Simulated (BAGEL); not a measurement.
**One shape, several levels: singlet SiH2SeF+**

Aim: a comparison of 4 runs (B3LYP/6-31G*, B3LYP/cc-pVDZ, PBE0/cc-pVDZ, RI-MP2/cc-pVDZ) of singlet SiH2SeF+. 

The calculation is run with BAGEL 1.2.2.

## (1) Starting point

The species is SiH2SeF+ (5 atoms), meant as a singlet with charge +1. SMILES of the parent species: `F[SiH][SeH]`. Geometry: relaxed at PBE0-D4/def2-TZVP. This is one conformer, not always the lowest. That shape belongs to the parent species and isn't relaxed for this state.

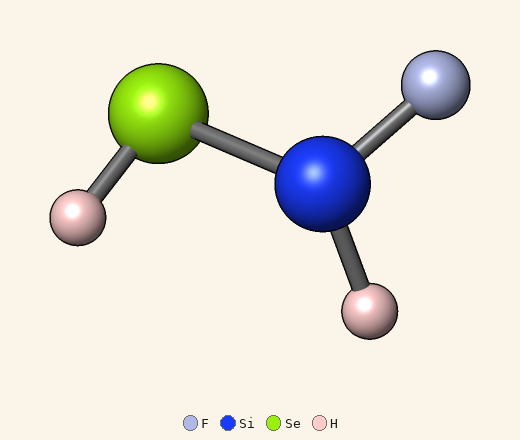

Viewed from a chosen angle; fluorine light blue, silicon blue, selenium green, hydrogen pink.

## (2) A single-point energy at B3LYP/6-31G(d) (density fitting with qzvpp-jkfit, spherical functions) (run 1)

File input.json:

```json
{ "bagel" : [

{
  "title" : "molecule",
  "basis" : "6-31gs.json",
  "df_basis" : "qzvpp-jkfit",
  "angstrom" : true,
  "geometry" : [
    { "atom" : "F", "xyz" : [   -0.580700,   -1.422800,    1.312100 ] },
    { "atom" : "Si", "xyz" : [   -0.677900,   -0.218300,    0.258300 ] },
    { "atom" : "Se", "xyz" : [    1.408800,    0.693300,    0.205500 ] },
    { "atom" : "H", "xyz" : [   -1.053400,   -0.829000,   -1.056400 ] },
    { "atom" : "H", "xyz" : [    0.953100,    1.703200,   -0.760900 ] }
  ]
},
{ "title" : "ks", "xc_func" : "b3lyp", "charge" : 1 },
{ "title" : "print", "file" : "orbitals.molden", "orbitals" : true }

]}
```

The basis set 6-31G* is read from a file made from the Basis Set Exchange's data (not shown).

On the command line:

```console
$ BAGEL_NUM_THREADS=1 BAGEL input.json > input.out
```

Standard output:

```text
* using 1 threads per process

  ===============================================================
  ===============================================================

  *** Geometry ***

  { "atom" : "F", "xyz" : [     -1.097364,     -2.688702,      2.479510 ] },
  { "atom" : "Si", "xyz" : [     -1.281045,     -0.412527,      0.488116 ] },
  { "atom" : "Se", "xyz" : [      2.662246,      1.310147,      0.388339 ] },
  { "atom" : "H", "xyz" : [     -1.990638,     -1.566583,     -1.996307 ] },
  { "atom" : "H", "xyz" : [      1.801098,      3.218582,     -1.437893 ] },

  Number of auxiliary basis functions:      507

  Since a DF basis is specified, we compute 2- and 3-index integrals:
    o Being stored without compression. Storage requirement is 0.019 GB

  Number of basis functions:       68
  Number of electrons      :       59

    * METHOD: MOLECULE                             0.27

  *** Kohn-Sham DFT ***

    * Removing 7468 points whose weight is below 1.00e-10
    * Grid points: 67062

  === Nuclear Repulsion ===
   233.1311747803

       - DIIS with orbital gradients will be used.

  === KS iteration (b3lyp / 6-31gs.json) ===
      0      -2670.91727310          0.11985273           0.25
      1      -2337.87270060          0.22116422           0.23
      2      -2541.35452747          0.09559254           0.23
      3      -2393.21875418          0.20297993           0.23
      4      -2532.30689246          0.22177376           0.23
      5      -2639.96560977          0.19068884           0.23
      6      -2642.75393207          0.17013793           0.23
      7      -2638.59806634          0.19785625           0.23
      8      -2543.75683809          0.11326818           0.23
      9      -2638.46115787          0.20323330           0.23
[... 19 lines of this table left out ...]
     29      -2791.54410010          0.00000032           0.23
     30      -2791.54410010          0.00000009           0.23
     31      -2791.54410010          0.00000005           0.23
     32      -2791.54410010          0.00000001           0.23
    * SCF iteration converged.

    * Permanent dipole moment:
           (    1.300088,    -0.534280,     0.861202) a.u.

    * METHOD: KS                                   7.92

    * METHOD: PRINT                                0.01

  ===============================================================
```

It took 8.4 s on 1 thread of Arm Neoverse V1, shared host; peak memory 0.28 GiB.

## (3) A single-point energy at B3LYP/cc-pVDZ (density fitting with qzvpp-jkfit) (run 2)

File input.json:

```json
{ "bagel": [

{
  "title": "molecule",
  "basis": "cc-pvdz.json",
  "df_basis": "qzvpp-jkfit",
  "angstrom": "true",
  "geometry": [
    { "atom": "F", "xyz": [   -0.580700,   -1.422800,    1.312100 ] },
    { "atom": "Si", "xyz": [   -0.677900,   -0.218300,    0.258300 ] },
    { "atom": "Se", "xyz": [    1.408800,    0.693300,    0.205500 ] },
    { "atom": "H", "xyz": [   -1.053400,   -0.829000,   -1.056400 ] },
    { "atom": "H", "xyz": [    0.953100,    1.703200,   -0.760900 ] }
  ]
},
{ "title": "ks", "xc_func": "b3lyp", "charge": 1 },
{ "title": "print", "file": "orbitals.molden", "orbitals": "true" }

]}
```

The basis set cc-pVDZ is read from a file made from the Basis Set Exchange's data (not shown).

On the command line:

```console
$ BAGEL_NUM_THREADS=1 BAGEL input.json > input.out
```

Standard output:

```text
* using 1 threads per process

  ===============================================================
  ===============================================================

  *** Geometry ***

  { "atom" : "F", "xyz" : [     -1.097364,     -2.688702,      2.479510 ] },
  { "atom" : "Si", "xyz" : [     -1.281045,     -0.412527,      0.488116 ] },
  { "atom" : "Se", "xyz" : [      2.662246,      1.310147,      0.388339 ] },
  { "atom" : "H", "xyz" : [     -1.990638,     -1.566583,     -1.996307 ] },
  { "atom" : "H", "xyz" : [      1.801098,      3.218582,     -1.437893 ] },

  Number of auxiliary basis functions:      507

  Since a DF basis is specified, we compute 2- and 3-index integrals:
    o Being stored without compression. Storage requirement is 0.019 GB

  Number of basis functions:       69
  Number of electrons      :       59

    * METHOD: MOLECULE                             0.25

  *** Kohn-Sham DFT ***

    * Removing 7468 points whose weight is below 1.00e-10
    * Grid points: 67062

  === Nuclear Repulsion ===
   233.1311747803

       - DIIS with orbital gradients will be used.

  === KS iteration (b3lyp / cc-pvdz.json) ===
      0      -2755.85267289          0.11246642           0.25
      1      -2622.44207106          0.26403579           0.23
      2      -2658.70034336          0.14577001           0.23
      3      -2649.72857194          0.27776132           0.23
      4      -2773.46807701          0.08884420           0.23
      5      -2779.91777219          0.14593655           0.23
      6      -2790.56914122          0.04263369           0.23
      7      -2791.39252920          0.03159157           0.23
      8      -2791.58341395          0.01732235           0.23
      9      -2791.81564516          0.00526937           0.23
     10      -2791.83025784          0.00300494           0.23
     11      -2791.83560869          0.00028872           0.24
     12      -2791.83565076          0.00011376           0.23
     13      -2791.83565749          0.00003447           0.23
     14      -2791.83565779          0.00002608           0.23
     15      -2791.83565821          0.00000567           0.23
     16      -2791.83565823          0.00000202           0.23
     17      -2791.83565823          0.00000048           0.23
     18      -2791.83565823          0.00000018           0.23
     19      -2791.83565823          0.00000006           0.23
     20      -2791.83565823          0.00000002           0.23
     21      -2791.83565823          0.00000003           0.23
     22      -2791.83565823          0.00000000           0.23
    * SCF iteration converged.

    * Permanent dipole moment:
           (    1.264762,    -0.559524,     0.869464) a.u.

    * METHOD: KS                                   5.65

    * METHOD: PRINT                                0.01

  ===============================================================
```

Run time: 6.3 s. Hardware: 1 thread of Arm Neoverse V1, shared host; peak memory 0.28 GiB.

Run 3 isn't shown in full; the table further down has it.

## (4) A single-point energy at RI-MP2/cc-pVDZ (density fitting with qzvpp-jkfit) (run 4)

File input.json:

```json
{ "bagel" : [

{
  "title" : "molecule",
  "basis" : "cc-pvdz.json",
  "df_basis" : "qzvpp-jkfit",
  "angstrom" : true,
  "geometry" : [
    { "atom" : "F", "xyz" : [      -0.580700,      -1.422800,       1.312100 ] },
    { "atom" : "Si", "xyz" : [      -0.677900,      -0.218300,       0.258300 ] },
    { "atom" : "Se", "xyz" : [       1.408800,       0.693300,       0.205500 ] },
    { "atom" : "H", "xyz" : [      -1.053400,      -0.829000,      -1.056400 ] },
    { "atom" : "H", "xyz" : [       0.953100,       1.703200,      -0.760900 ] }
  ]
},

{
  "title" : "hf",
  "charge" : 1
},

{
  "title" : "mp2",
  "charge" : 1,
  "ncore" : 15
}

]}
```

The basis set cc-pVDZ is read from a file made from the Basis Set Exchange's data (not shown).

On the command line:

```console
$ BAGEL_NUM_THREADS=1 BAGEL input.json > input.out
```

Standard output:

```text
* using 1 threads per process

  ===============================================================
  ===============================================================

  *** Geometry ***

  { "atom" : "F", "xyz" : [     -1.097364,     -2.688702,      2.479510 ] },
  { "atom" : "Si", "xyz" : [     -1.281045,     -0.412527,      0.488116 ] },
  { "atom" : "Se", "xyz" : [      2.662246,      1.310147,      0.388339 ] },
  { "atom" : "H", "xyz" : [     -1.990638,     -1.566583,     -1.996307 ] },
  { "atom" : "H", "xyz" : [      1.801098,      3.218582,     -1.437893 ] },

  Number of auxiliary basis functions:      507

  Since a DF basis is specified, we compute 2- and 3-index integrals:
    o Being stored without compression. Storage requirement is 0.019 GB

  Number of basis functions:       69
  Number of electrons      :       59

    * METHOD: MOLECULE                             0.25

  *** RHF ***

  === Nuclear Repulsion ===
   233.1311747803

      * DIIS with orbital gradients will be used.

  === RHF iteration (cc-pvdz.json) ===
      0      -2788.91630813          0.01485261           0.07
      1      -2789.01106622          0.01079991           0.06
      2      -2789.07606733          0.00131818           0.06
      3      -2789.07786362          0.00044347           0.06
      4      -2789.07807579          0.00017702           0.06
      5      -2789.07813344          0.00009089           0.06
      6      -2789.07815351          0.00004601           0.06
      7      -2789.07816095          0.00001596           0.06
      8      -2789.07816169          0.00000536           0.06
      9      -2789.07816175          0.00000224           0.06
     10      -2789.07816176          0.00000098           0.06
     11      -2789.07816176          0.00000035           0.06
     12      -2789.07816176          0.00000013           0.06
     13      -2789.07816176          0.00000007           0.06
     14      -2789.07816176          0.00000003           0.06
     15      -2789.07816176          0.00000002           0.06
     16      -2789.07816176          0.00000001           0.06
    * SCF iteration converged.

    * Permanent dipole moment:
           (    1.647656,    -0.686179,     0.939451) a.u.

    * METHOD: HF                                   1.26

  *** RHF ***

  === Nuclear Repulsion ===
   233.1311747803

      * DIIS with orbital gradients will be used.

  === RHF iteration (cc-pvdz.json) ===
      0      -2789.07816176          0.00000001           0.06
    * SCF iteration converged.

    * Permanent dipole moment:
           (    1.647656,    -0.686179,     0.939451) a.u.

  === DF-MP2 calculation ===

    * freezing 15 orbitals
    * 3-index integral transformation done
    * assembly done

      MP2 correlation energy:   -0.4084304164      0.02

      MP2 total energy:       -2789.4865921769

    * METHOD: MP2                                  0.16

  ===============================================================
```

Run time: 1.8 s. Hardware: 1 thread of Arm Neoverse V1, shared host; peak memory 0.11 GiB.

## (5) The series

```
run                                                                 level  frozen core orbitals   energy (Eh)  HOMO energy (eV)  LUMO energy (eV)  HOMO–LUMO gap (eV)  wall time
  1  B3LYP/6-31G* (density fitting with qzvpp-jkfit, spherical functions)                     –  -2791.544100            -13.62            -10.66                2.96      8.4 s
  2                      B3LYP/cc-pVDZ (density fitting with qzvpp-jkfit)                     –  -2791.835658            -13.67            -10.67                3.01      6.3 s
  3                       PBE0/cc-pVDZ (density fitting with qzvpp-jkfit)                     –  -2791.277984            -13.92            -10.51                3.41      6.3 s
  4                     RI-MP2/cc-pVDZ (density fitting with qzvpp-jkfit)                    15  -2789.486592                 –                 –                   –      1.8 s
```

## (6) Summary of results

```
                                           quantity           value
                                run 4: total energy  -2789.48659 Eh
run 4: correlation energy (15 core orbitals frozen)      -408.4 mEh
```

**Reading.** Over runs 1, 2, 3 the HOMO–LUMO gap runs from 2.96 eV (B3LYP/6-31G*) to 3.41 eV (PBE0/cc-pVDZ). The two ends differ in method and basis. Totals of different functionals can't be ranked against each other. All runs together took 23 s, the longest 8.4 s.
